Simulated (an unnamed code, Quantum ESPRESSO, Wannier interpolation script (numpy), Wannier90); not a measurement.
# free-standing square Pd monolayer, spacing 3.069 A: spin Hall conductivity from Wannier functions, part 2 of 2

Wanted: a Wannier model of free-standing square Pd monolayer, spacing 3.069 A with spin–orbit coupling and its spin Hall conductivity.

Quantum ESPRESSO and Wannier90; PBEsol, plane waves, spinors with spin–orbit coupling; Wannier interpolation.

So far. Step 2 (Self-consistent run): The largest moment falls to 0.12 μB, under the 0.15 μB that was set as the limit, so the next steps treat the state as non-magnetic and average over time reversal.

In doubt: a PseudoDojo file used here is known to give poor structures and forces, which bears on pressures, cells, forces and phonons.

## 7. Check of the interpolation

Level of this step: PBEsol plane-wave DFT on spinors with spin-orbit coupling, PseudoDojo norm-conserving fully relativistic potentials; Wannier interpolation (Wannier90).

Before any sum the model is held against the path.

w.win reads:

```
(the same file with)
geninterp = true
```

On the command line:

```console
$ OMP_NUM_THREADS=1 postw90.x w > geninterp.out
```

The program printed:

```text
[excerpt: banners, tables of k-points and intermediate centres left out]
                                    SYSTEM
                                    ------
                              Lattice Vectors (Ang)
                    a_1     3.069000   0.000000   0.000000
                    a_2     0.000000   3.069000   0.000000
                    a_3     0.000000   0.000000  14.000000
                   Unit Cell Volume:     131.86265  (Ang^3)
                        Reciprocal-Space Vectors (Ang^-1)
                    b_1     2.047307   0.000000   0.000000
                    b_2     0.000000   2.047307   0.000000
                    b_3     0.000000   0.000000   0.448799
 *----------------------------------------------------------------------------*
 |   Site       Fractional Coordinate          Cartesian Coordinate (Ang)     |
 +----------------------------------------------------------------------------+
 | pd   1   0.00000   0.00000   0.50000   |    0.00000   0.00000   7.00000    |
 *----------------------------------------------------------------------------*
 *-------------------------------- POSTW90 -----------------------------------*
 |  Number of Wannier Functions               :                18             |
 |  Number of electrons per state             :                 1             |
 |  Scissor shift applied to conduction bands :             0.000             |
 |  Number of valence bands                   :       not defined             |
 |  Fermi energy (eV)                         :             0.000             |
 |  Output verbosity (1=low, 5=high)          :                 1             |
 |  Timing Level (1=low, 5=high)              :                 1             |
 |  Optimisation (0=memory, 3=speed)          :                 3             |
[... cut ...]
 *----------------------------------------------------------------------------*
 *----------------------------------------------------------------------------*
 *------------------------Generic Band Interpolation--------------------------*
 |  Compute Properties at given k-points      :                 T             |
 |  Calculate band gradients                  :                 F             |
 |  Write data into a single file             :                 T             |
 *----------------------------------------------------------------------------*
 *---------------------------------- K-MESH ----------------------------------*
 +----------------------------------------------------------------------------+
 |                    Distance to Nearest-Neighbour Shells                    |
 |                    ------------------------------------                    |
 |          Shell             Distance (Ang^-1)          Multiplicity         |
 |          -----             -----------------          ------------         |
 +----------------------------------------------------------------------------+
 | The b-vectors are chosen automatically                                     |
 | The following shells are used:                       1,  2                 |
 +----------------------------------------------------------------------------+
 |                        Shell   # Nearest-Neighbours                        |
 |                        -----   --------------------                        |
 |                          1               4                                 |
 |                          2               2                                 |
 +----------------------------------------------------------------------------+
 | Completeness relation is fully satisfied [Eq. (B1), PRB 56, 12847 (1997)]  |
 +----------------------------------------------------------------------------+
 |                  b_k Vectors (Ang^-1) and Weights (Ang^2)                  |
 |                  ----------------------------------------                  |
 |            No.         b_k(x)      b_k(y)      b_k(z)        w_b           |
 |            ---        --------------------------------     --------        |
 +----------------------------------------------------------------------------+
 |                           b_k Directions (Ang^-1)                          |
 |                           -----------------------                          |
 |            No.           x           y           z                         |
 |            ---        --------------------------------                     |
 +----------------------------------------------------------------------------+
 Reading restart information from file w.chk :
 written on   at 22:32:36 ... done
 *---------------------------------------------------------------------------*
 |                      Generic Band Interpolation routines                  |
 *---------------------------------------------------------------------------*
 |                                All done.                                  |
 *---------------------------------------------------------------------------*
 All done: postw90 exiting
```

Wannier model against the run's bands. The electronic bands at the labelled points (eV, zero at the Fermi level; # counts the bands kept):

| point | #7 | #8 | #9 | #10 | #11 | #12 | #13 | #14 |
| --- | --- | --- | --- | --- | --- | --- | --- | --- |
| Γ | -0.24 | -0.21 | -0.17 | -0.16 | 0.10 | 0.12 | 2.85 | 2.87 |
| X | -0.36 | -0.33 | -0.06 | 0.01 | 2.77 | 2.79 | 3.68 | 3.72 |
| M | -0.19 | -0.13 | 0.50 | 0.56 | 6.44 | 6.46 | 6.77 | 6.79 |
| Γ | -0.24 | -0.21 | -0.17 | -0.16 | 0.10 | 0.12 | 2.85 | 2.87 |

The same for DFT:

| point | #7 | #8 | #9 | #10 | #11 | #12 | #13 | #14 |
| --- | --- | --- | --- | --- | --- | --- | --- | --- |
| Γ | -0.24 | -0.21 | -0.17 | -0.16 | 0.10 | 0.12 | 2.85 | 2.87 |
| X | -0.36 | -0.33 | -0.06 | 0.01 | 2.71 | 2.73 | 3.65 | 3.69 |
| M | -0.19 | -0.13 | 0.50 | 0.56 | 5.97 | 6.00 | 6.29 | 6.31 |
| Γ | -0.24 | -0.21 | -0.17 | -0.16 | 0.10 | 0.12 | 2.85 | 2.87 |

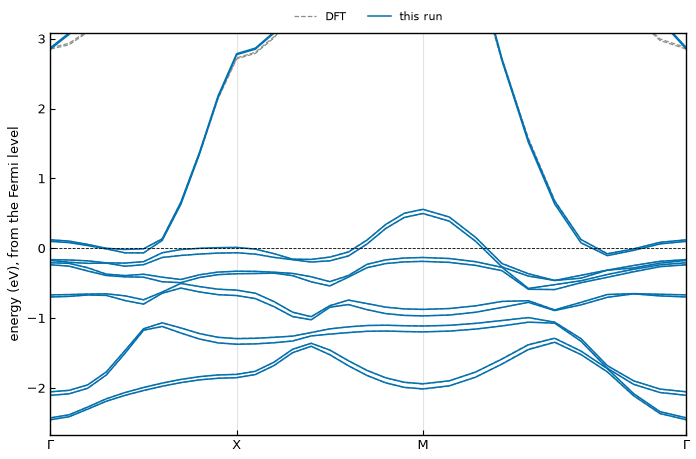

Electronic bands along the path; dashed: DFT.

Read from the output:

| Item | Value |
| --- | --- |
| miss along the path near the Fermi energy, r.m.s. | 0.0022 eV |
| miss along the path near the Fermi energy, largest | 0.0133 eV |

## 8. Sums over the zone

Now the model is summed over the zone. Several meshes show the convergence; the finer ones use the symmetry of the state to skip equivalent points.

A script takes Wannier90's subspace and gauge as they are, with no iterations of its own, and reads the exact spin matrices. Pairs of states closer than 0.02 eV are damped in the spin and orbital sums (the key broadening serves the optics alone). Meshes are rounded to multiples of the Wannier mesh, and the results are averaged over the point group, which imposes its zeros and equalities. The cell holds 14.0 Å along the normal, vacuum included. Logs give S/cm of that cell; tables and results give the sheet's conductance, and components with a current or field along the normal have no meaning. The axis is that of the majority spin, which the programs print as a positive magnetization.

berry.in reads:

```
seed = w
model = wannier90
reduce_mesh = true
fermi_energy = -2.71820
temperature = 200
threads = 2
electrons = 10
meshes = 55 55 1  115 115 1  170 170 1
outer_window = -5.37 23.76
frozen_window = -5.37 0.28
broadening = 0.1
```

On the command line:

```console
$ python berry.py berry.in
```

The program printed:

```text
Wannier interpolation of Berry-phase quantities

 bands 81, functions 18, k-points 25 (5 5 1), neighbours 6
 states in the outer window: 76 to 80; frozen: 10 to 14
 subspace: Omega_I = 17.2307 A^2 [...]; least singular value of the projections 2.52e-01; [...]; share on the trial orbitals 0.9881
 total spread 28.1880 A^2
   n      centre (A)                     spread (A^2)
   1    0.0000    0.0000    7.0000     2.2800
   2    0.0000    0.0000    7.0000     2.2830
   3    0.0000    0.0000    7.0000     2.6909
   4    0.0000    0.0000    7.0000     2.6964
   5    0.0000    0.0000    7.0000     2.6206
   6    0.0000    0.0000    7.0000     2.6250
[...]
sums are averaged over 32 operations of the point group (16 with time reversal)
 Fermi level of the model for 10 electrons at 200 K: -2.7393 eV (-21 meV from the typed one)
 model ready after 1 s

 anomalous Hall conductivity at the Fermi level (S/cm)
   mesh            T = 0: yz          zx          xy    |  T: yz          zx          xy       seconds   points summed
   55   55    1          0.0         0.0         0.0  |         0.0         0.0         0.0       0.9      3025
  115  115    1          0.0         0.0         0.0  |         0.0         0.0         0.0       0.6      1950
  170  170    1          0.0         0.0         0.0  |         0.0         0.0         0.0       1.3      4275
 mesh 55 55 1: spin Hall z:xy x:yz y:zx    -127.7       0.2       3.5; orbital    -203.1    -206.4    -664.5; Nernst   0.000   0.000   0.000
 mesh 115 115 1: spin Hall z:xy x:yz y:zx    -127.4       0.2       3.4; orbital    -203.3    -206.4    -664.0; Nernst   0.000   0.000   0.000
 mesh 170 170 1: spin Hall z:xy x:yz y:zx    -127.7       0.2       3.5; orbital    -203.1    -206.4    -664.5; Nernst   0.000   0.000   0.000
 largest part removed by the averaging on the shifted mesh 55 55 1 (noise of model and mesh): ahc 121, shc 0, ohc 0

 at the Fermi level, T = 200 K: states below 10.000, density of states 5.188 /eV a cell
[...]
plasma energies xx yy zz (eV):    1.888    1.888    0.000
[...]
spin Hall conductivity ((hbar/e) S/cm); rows current, columns field
   x         0.0        0.0        0.0
             0.0        0.0        0.2
             0.0       -3.5        0.0
   y         0.0        0.0       -0.2
             0.0        0.0        0.0
             3.5        0.0        0.0
   z         0.0     -127.7        0.0
           127.7        0.0        0.0
             0.0        0.0        0.0
 orbital (atom-centred) Hall conductivity ((hbar/e) S/cm); rows current, columns field
   x         0.0        0.0        0.0
             0.0        0.0     -206.4
             0.0      664.5        0.0
   y         0.0        0.0      206.4
             0.0        0.0        0.0
          -664.5        0.0        0.0
   z         0.0     -203.1        0.0
           203.1        0.0        0.0
             0.0        0.0        0.0
[...]
done after 4 s
```

The job ended after 4.3 s (2 threads; peak memory 0.13 GiB).

Counting electrons on the dense mesh moves the Fermi energy by -21 meV from the typed one; the mesh and smearing of the self-consistent run and the miss of the model all enter. All sums of the script use the moved value.

The model follows the run's bands within 1.5 eV of the Fermi energy to 2.2 meV r.m.s. and 13 meV at worst, inside the 50 and 400 meV that were set as limits.

On the meshes from coarse to fine the spin Hall component z:xy at 200 K reads -0.461, -0.460 and -0.461 (hbar/e) e²/h. The last step changes it by under 1 %, so at the Fermi energy the sum has settled for this model.

T = 200 K, mesh [170, 170, 1]. Table of spin Hall conductivity, z:xy by shift of the Fermi energy, zero at the neutral filling:

| shift of the Fermi energy (eV) | spin Hall conductivity, z:xy ((hbar/e) e²/h) |
| --- | --- |
| -1.4 | -0.233 |
| -1.2 | -0.252 |
| -1.0 | -0.579 |
| -0.8 | 0.257 |
| -0.6 | 0.980 |
| -0.4 | 0.929 |
| -0.2 | 0.146 |
| 0.0 | -0.461 |
| 0.2 | 0.006 |
| 0.4 | 0.065 |
| 0.6 | 0.071 |
| 0.8 | 0.067 |
| 1.0 | 0.061 |
| 1.2 | 0.0550 |
| 1.4 | 0.0500 |

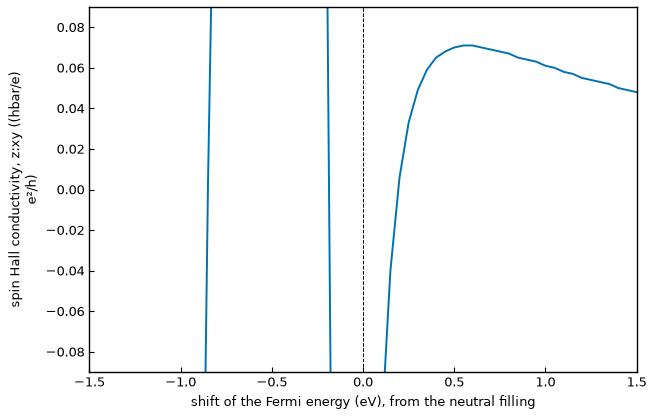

Spin Hall conductivity, z:xy, plotted against shift of the Fermi energy. Below 1 eV the curve runs off the scale.

The orbital current is built from atom-centred L of all projected shells; its size, and at times its sign, hang on that choice and on the model.

T = 200 K, mesh [170, 170, 1]. The orbital Hall conductivity, z:xy by shift of the Fermi energy, zero at the neutral filling:

| shift of the Fermi energy (eV) | orbital Hall conductivity, z:xy ((hbar/e) e²/h) |
| --- | --- |
| -1.50 | 0.09 |
| -1.25 | 0.533 |
| -1.00 | 0.262 |
| -0.75 | 2.14 |
| -0.50 | 4.56 |
| -0.25 | 0.663 |
| 0.00 | -0.734 |
| 0.25 | -0.907 |
| 0.50 | -0.809 |
| 0.75 | -0.719 |
| 1.00 | -0.643 |
| 1.25 | -0.581 |
| 1.50 | -0.527 |

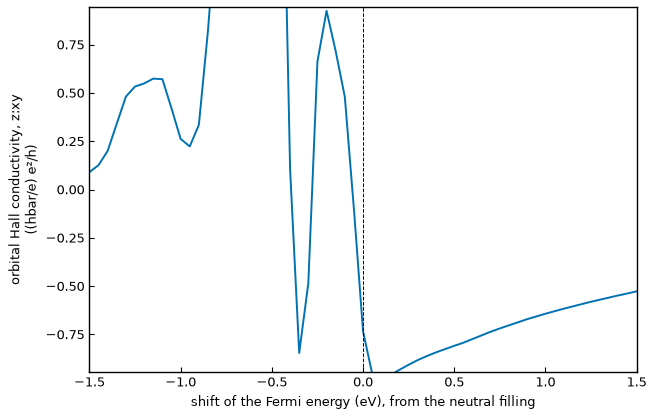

Orbital Hall conductivity, z:xy, plotted against shift of the Fermi energy. Below 1 eV the curve runs off the scale.

## 9. Spin Hall conductivity by postw90

postw90 gives one component by its own formula, as a check of size and sign.

w.win reads:

```
(the same file with)
berry = true
berry_task = shc
shc_method = qiao
berry_kmesh = 50 50 1
shc_alpha = 1
shc_beta = 2
shc_gamma = 3
kubo_adpt_smr = false
kubo_smr_fixed_en_width = 0.02
fermi_energy_min = -3.7182
fermi_energy_max = -1.7182
fermi_energy_step = 0.1
```

On the command line:

```console
$ OMP_NUM_THREADS=1 mpirun -n 2 postw90.x w > shc.out
```

The program printed:

```text
[excerpt: banners, tables of k-points and intermediate centres left out]
                                    SYSTEM
                                    ------
                              Lattice Vectors (Ang)
                    a_1     3.069000   0.000000   0.000000
                    a_2     0.000000   3.069000   0.000000
                    a_3     0.000000   0.000000  14.000000
                   Unit Cell Volume:     131.86265  (Ang^3)
                        Reciprocal-Space Vectors (Ang^-1)
                    b_1     2.047307   0.000000   0.000000
                    b_2     0.000000   2.047307   0.000000
                    b_3     0.000000   0.000000   0.448799
 *----------------------------------------------------------------------------*
 |   Site       Fractional Coordinate          Cartesian Coordinate (Ang)     |
 +----------------------------------------------------------------------------+
 | pd   1   0.00000   0.00000   0.50000   |    0.00000   0.00000   7.00000    |
 *----------------------------------------------------------------------------*
 *-------------------------------- POSTW90 -----------------------------------*
 |  Number of Wannier Functions               :                18             |
 |  Number of electrons per state             :                 1             |
 |  Scissor shift applied to conduction bands :             0.000             |
 |  Number of valence bands                   :       not defined             |
 |  Fermi energy     :      21 steps from   -3.718 to   -1.718 eV             |
 |  Output verbosity (1=low, 5=high)          :                 1             |
 |  Timing Level (1=low, 5=high)              :                 1             |
 |  Optimisation (0=memory, 3=speed)          :                 3             |
[... cut ...]
 | Completeness relation is fully satisfied [Eq. (B1), PRB 56, 12847 (1997)]  |
 +----------------------------------------------------------------------------+
 |                  b_k Vectors (Ang^-1) and Weights (Ang^2)                  |
 |                  ----------------------------------------                  |
 |            No.         b_k(x)      b_k(y)      b_k(z)        w_b           |
 |            ---        --------------------------------     --------        |
 +----------------------------------------------------------------------------+
 |                           b_k Directions (Ang^-1)                          |
 |                           -----------------------                          |
 |            No.           x           y           z                         |
 |            ---        --------------------------------                     |
 +----------------------------------------------------------------------------+
 Reading restart information from file w.chk :
 written on   at 22:32:36 ... done
 Reading overlaps from w.mmn in get_AA_R
 Computed and read Wannier centres different. This can happen for guiding_centres=T
 Reading spin matrices from w.spn in get_SS_R : Created
 Reading spin matrices from w.spn in get_SHC_R : Created
 Reading overlaps from w.mmn in get_SHC_R
 Properties calculated in module  b e r r y
   * Spin Hall Conductivity
     Qiao's SHC (Phys.Rev.B 98.214402)
     Fermi energy scan
 Calculation started
 Interpolation grid: 50 50 1
 Using fixed smearing
       fixed smearing width    0.020 eV
 Output data files related to Spin Hall conductivity:
   * w-shc-fermiscan.dat
 All done: postw90 exiting
```

T = 0 K, mesh [50, 50, 1]. Spin Hall conductivity, z:xy against shift of the Fermi energy, zero at the Fermi energy typed for the model:

| shift of the Fermi energy (eV) | spin Hall conductivity, z:xy ((hbar/e) e²/h) |
| --- | --- |
| -1.000 | -0.649 |
| -0.900 | -0.22 |
| -0.800 | 0.389 |
| -0.700 | 0.647 |
| -0.600 | 1.09 |
| -0.500 | 1.71 |
| -0.400 | 1.04 |
| -0.300 | 0.478 |
| -0.200 | -0.324 |
| -0.100 | -0.812 |
| 0.000 | -0.375 |
| 0.100 | -0.113 |
| 0.200 | 0.014 |
| 0.300 | 0.037 |
| 0.400 | 0.05 |
| 0.500 | 0.049 |
| 0.600 | 0.05 |
| 0.700 | 0.047 |
| 0.800 | 0.044 |
| 0.900 | 0.041 |
| 1.000 | 0.038 |

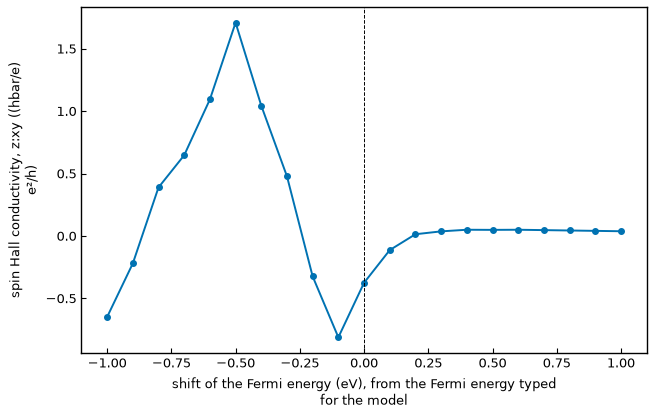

Spin Hall conductivity, z:xy, plotted against shift of the Fermi energy.

The scan is centred on the Fermi energy typed for the model. At zero temperature and on this coarse mesh it is a rough check: at zero shift it gives -0.375 against -0.461 from the script's dense sum, whose Fermi energy is moved by -21 meV.

## 10. By hand

The log gives -127.7 (ħ/e) × S/cm for a cell 14.00 Å high. A sheet's conductance is that value times the height: -127.7 S/cm × 14.00×10⁻⁸ cm = -1.788×10⁻⁵ S. One quantum is e²/h = 3.874×10⁻⁵ S, so the sheet carries -0.461 (ħ/e) × e²/h, whatever the vacuum.

## 11. Summary of results

| Item | Value |
| --- | --- |
| state | non-magnetic |
| spin Hall conductivity z:xy (spin:current,field) at 200 K | -0.461 (hbar/e) e²/h |
| orbital Hall conductivity z:xy at 200 K, atom-centred L of all projected shells | -0.734 (hbar/e) e²/h |
| Wannier functions | 18, miss along the path 2.2 meV r.m.s. near the Fermi energy |

What this shows: The spin Hall conductivity z:xy is -0.461 (hbar/e) e²/h. Within ±1.0 eV this spin Hall component is largest in size, about 1.7, with the Fermi energy shifted by -0.50 eV, and it changes sign in that range; away from zero shift the mesh wasn't checked. Only the intrinsic part is computed; wherever there are carriers, scattering adds side-jump and skew parts of either sign. The typed moments were lost or fell under 0.15 μB, so the values are those of a state taken as non-magnetic. The atoms were not relaxed.

[Logs and program files are shortened in this print: banners, set-up blocks, solver, clock and traceback lines can be left out without a mark of their own.]

[Logs are printed without paths, hosts, clocks, repeated set-up lines and the standing remarks that a program may print on its own settings, such as how far it seeks lower states.]

[Hosts, paths, dates, database ids (printed as entryN), source tags and the programs' standing remarks are cut or masked in the printed files.]

[Where a cell is said to come from a database of computed structures, the database is the Materials Project.]

[Lattice constants of own cells that a recipe calls measured were typed without a cited source.]

[This study's Quantum ESPRESSO runs used version 7.5.]
